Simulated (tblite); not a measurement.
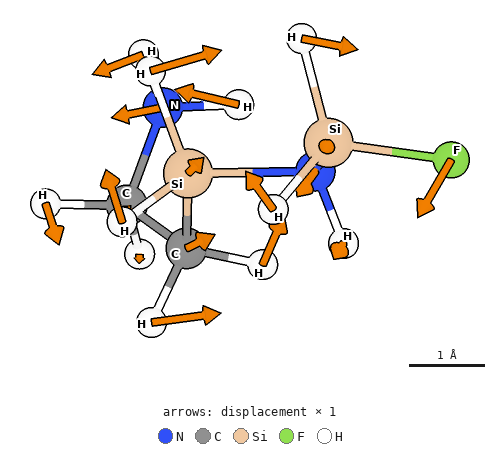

A relaxation of C2H11FN2Si2. The starting structure is drawn; orange arrows show the displacements, at their true length. The two geometries are superimposed by the best rigid fit.

A ball-and-stick model, seen from a free direction.

Computed with tblite, GFN2-xTB geometry optimisation, gas phase. 

What did the optimiser do to the structure, and how much energy did it gain?

The energy falls by 15.7 kcal/mol in 175 geometry steps. The largest move after the best rigid fit is that of an H atom, 1.03 Å. Largest moves by element: H 1.03 Å, F 0.98 Å, N 0.72 Å, C 0.48 Å, Si 0.34 Å. Among the contacts that change: F–Si 1.703 → 1.609 Å, N–Si 1.798 → 1.730 Å, C–Si 1.836 → 1.898 Å, H–N 1.050 → 1.007 Å. Bond angles that change, for instance: Si–N–Si 113.7° → 127.6°, Si–N–H 106.3° → 117.0°, Si–N–H 108.1° → 115.1°. Among other motions, groups turn about C–Si by about 60°. Cost: 2.3 s on 1 thread of Arm Neoverse N1, with other jobs on the host.
